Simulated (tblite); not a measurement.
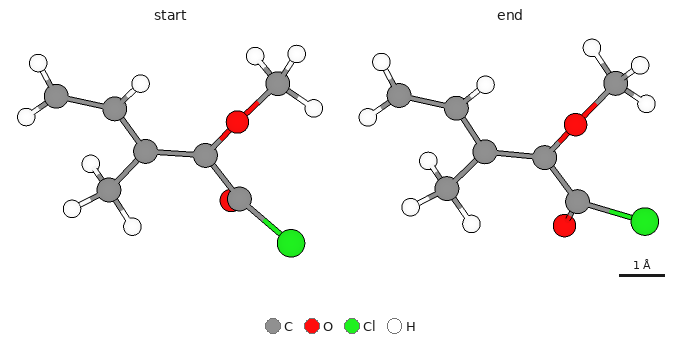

The structure of C$_{7}$H$_{9}$ClO$_{2}$ before (left) and after (right) a relaxation, at one scale.

The picture is a ball-and-stick view, seen at a tilt.

Method: GFN2-xTB geometry optimisation, gas phase (tblite 0.8.0). 

### Summarise the run.

After 110 geometry steps the energy has fallen by 7.61 kcal/mol. An O atom moves most after the best rigid fit: 0.63 Å. Largest moves by element: O 0.63 Å, Cl 0.58 Å, H 0.35 Å, C 0.08 Å. Some distances before and after: C–C 1.508 → 1.461 Å, C–O 1.238 → 1.193 Å, C–Cl 1.751 → 1.780 Å, C–C 1.358 → 1.331 Å. Among the angles between lasting bonds that change: C–C–O 119.5° → 129.3°, C–C–Cl 116.9° → 112.0°, O–C–Cl 123.6° → 118.7°. Among other motions, groups turn about C–C by about 25°.
